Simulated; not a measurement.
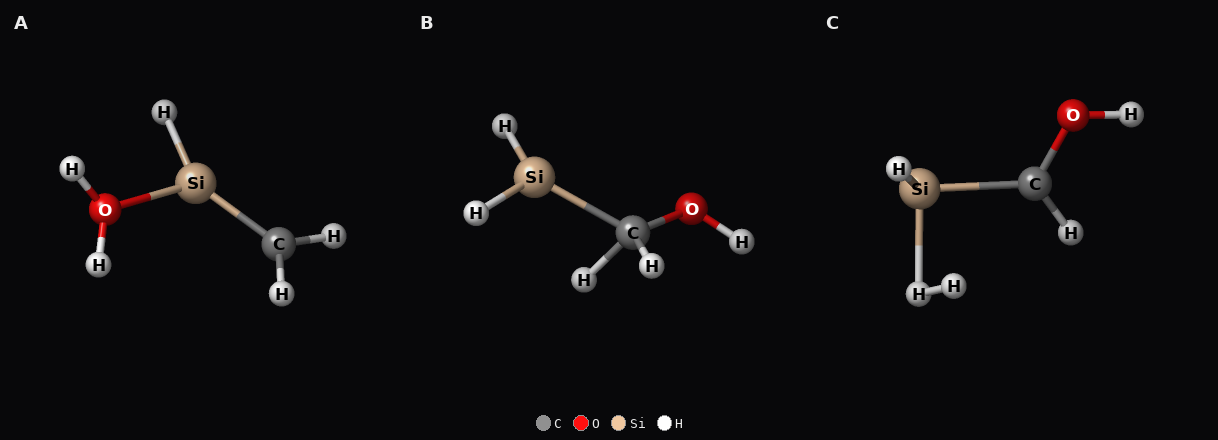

3 stationary structures of one formula. Charge +1, singlet. Geometries: PBE-D4/def2-SVP. Electronic energies: PBE-D4/def2-SVP, without zero-point energy. No frequency run is at hand to confirm each as a minimum. Each is one conformer, not always the lowest.

Question: Rank them by energy, lowest first.

Answer: A is lowest (C1); B lies 46.9 kJ/mol above it (C1), C lies 147.9 kJ/mol above it (C1).

Time and hardware: 3 timed runs behind this needed 25 to 31 s of wall time each, on 2 threads of Arm Neoverse V1 or Intel Xeon Platinum 8259CL. Shared hosts; development build.
